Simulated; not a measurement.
# Layer-resolved density of states of AlCl₃ monolayer

The density of states of AlCl₃ monolayer, projected onto the atoms of each layer (PBE-D3(BJ), 12 × 12 k-points in the plane). Symbols along the top name the layers, the dashed line is the valence edge. The brightest or darkest 1 % of values share one colour.

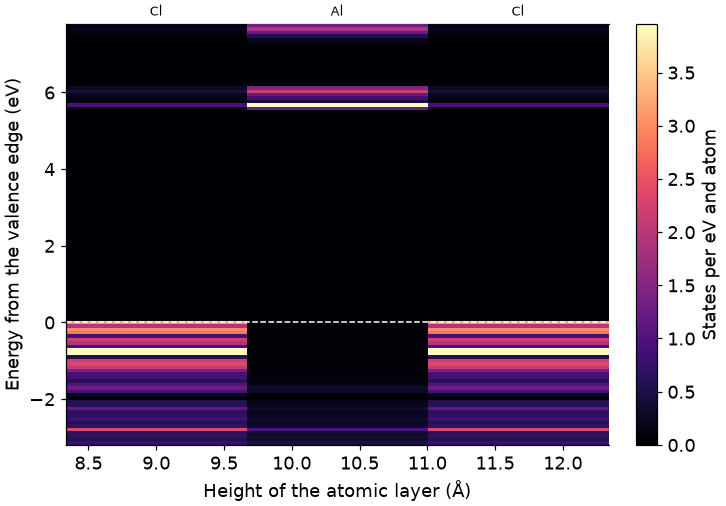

On this mesh of k-points the gap is 5.53 eV, and no layer has states in it. In the top 1 eV of the valence band the Cl layers at 9.0 and 11.7 Å have the most states per atom (2.33 per eV), in the lowest 1 eV of the conduction band the Al layer at 10.3 Å (1.03). Whether such a sheet can be made isn't tested here.

Unless a measurement is named, the values are calculated.

Measured cost: 13 s on 2 threads of AMD EPYC 9R45 (Zen 5), shared host (SCF, bands and DOS, PBE-D3(BJ), AlCl3, 8 atoms, k-mesh 12×12×1, cutoff 420 eV).
